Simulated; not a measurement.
**CH₆OSi: density, localisation and related maps**

Input

```
crystal:
  periodic: [false, false, false]
  atoms:
    - { symbol: Si, position_ang: [0.0, 0.0, 0.0] }
    - { symbol: O, position_ang: [1.0382, 0.0, 1.5673] }
    - { symbol: H, position_ang: [0.1287, -0.2814, 1.9044] }
    - { symbol: H, position_ang: [1.629, 0.0, 0.3193] }
    - { symbol: C, position_ang: [-0.8808, 1.5259, -0.6227] }
    - { symbol: H, position_ang: [-1.9334, 1.2723, -0.8671] }
    - { symbol: H, position_ang: [-0.8624, 2.3106, 0.1622] }
    - { symbol: H, position_ang: [-0.3704, 1.9025, -1.5336] }
    - { symbol: H, position_ang: [-0.6877, -1.1914, -0.4862] }
basis:
  gaussian: { orbitals: "6-31G*" }
hamiltonian:
  xc: pbe
  dispersion: d4
relax:
  f_tol: 0.15
  max_steps: 25
  restrain:
    - { distance: [1, 3], at: 2.21, k: 30.0 }
    - { distance: [0, 1], at: 1.68, k: 30.0 }
    - { distance: [0, 3], at: 1.46, k: 30.0 }
output:
  orbitals: {}
```

Command:

```sh
dft run input.yaml --threads 1 --pin off --max-ram 2048MiB --backend cpu --events-out ev --progress --plain --runs-dir out
```

The fields are those of the run's last geometry, not of the input's.

Not at a stationary point (largest force 1.1 eV/Å).

The calculation used RKS PBE-D4/6-31G* in the program.

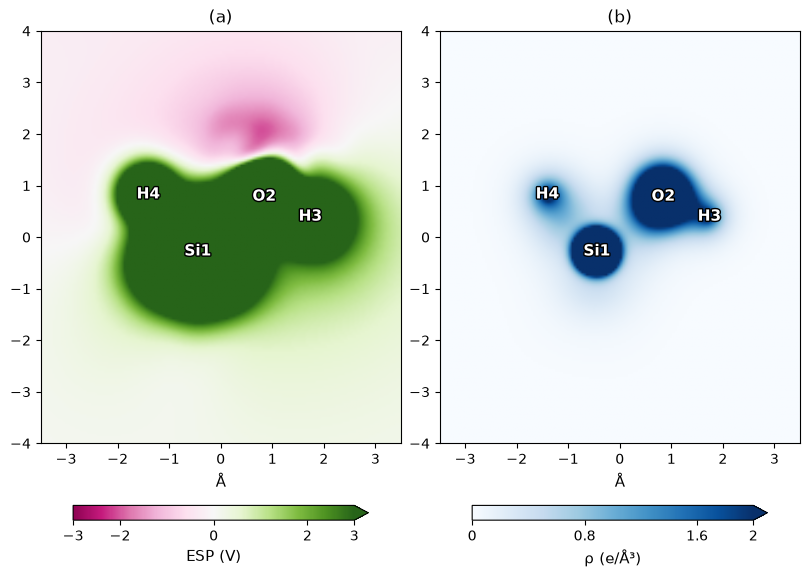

Figure 1. (a) molecular electrostatic potential; (b) electron density on the plane of atoms O2, Si1 and H4.

Q: Describe what can be read from this map.

A: The section cuts through Si, O and H sites. Si–O (1.67 Å): the density is about 1.1 e/Å³ at the midpoint. O–H (0.98 Å): ρ is about 3.5 e/Å³ halfway. Si–H (1.46 Å): ρ at the midpoint is about 0.82 e/Å³. In this plane, outside the dense part of the molecule, the potential is most negative (−2.1 V) near O2.

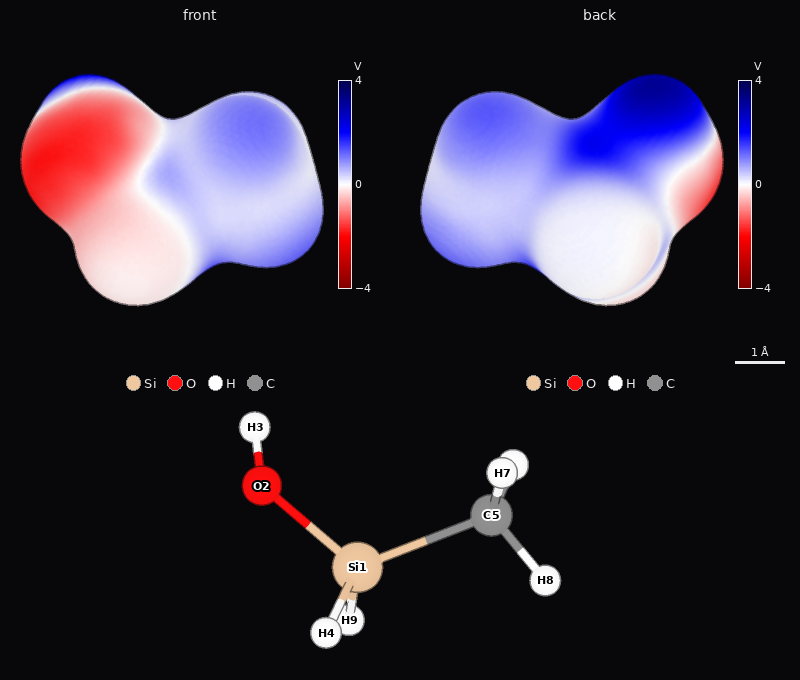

Figure 2. The electrostatic potential painted on the density surface at 0.004 e/bohr³, seen from the front and from behind; the colour scale runs from red (negative) to blue (positive). The bare structure is drawn below in the same view.

Q: Describe the electrostatic potential map.

A: The most negative region (about −1.8 V, or −42 kcal/mol for a unit charge) lies over O2, the most positive (about +3.1 V, or +71 kcal/mol for a unit charge) over H3. O2 is a likely acceptor of a hydrogen bond.

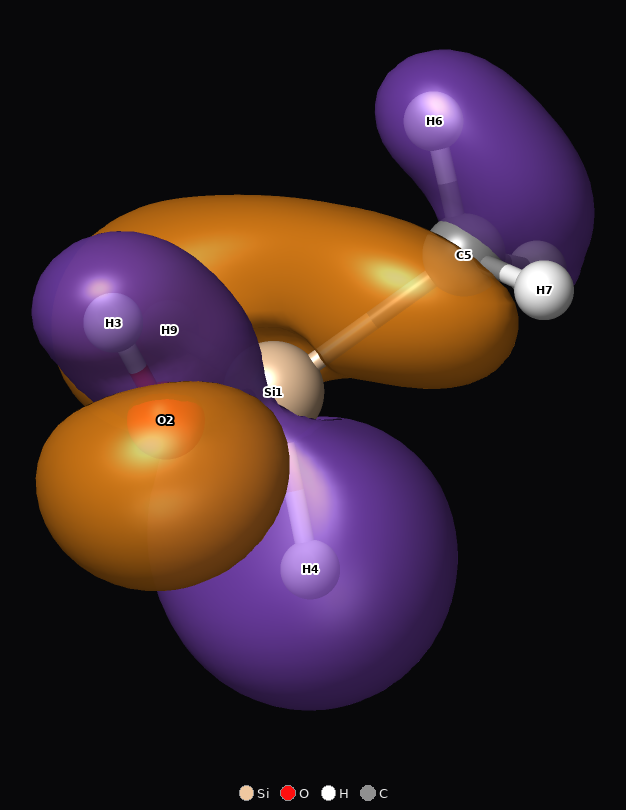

Figure 3. The HOMO−1 at ±0.08 Å⁻³ᐟ² (orange and purple are the two phases), seen at an oblique angle.

Q: What is the character of this orbital?

A: It lies mainly on O2 (about 30 %), Si1 (about 25 %), H4 (about 20 %), H9 (about 10 %) and C5 (about 10 %). Its energy is −7.27 eV.

The PBE-D4/6-31G* relaxation behind this (9 atoms in its input) needed 13 s on one thread of Arm Neoverse V2, with a peak memory of 0.12 GiB. The host was shared, and the program was a development build.
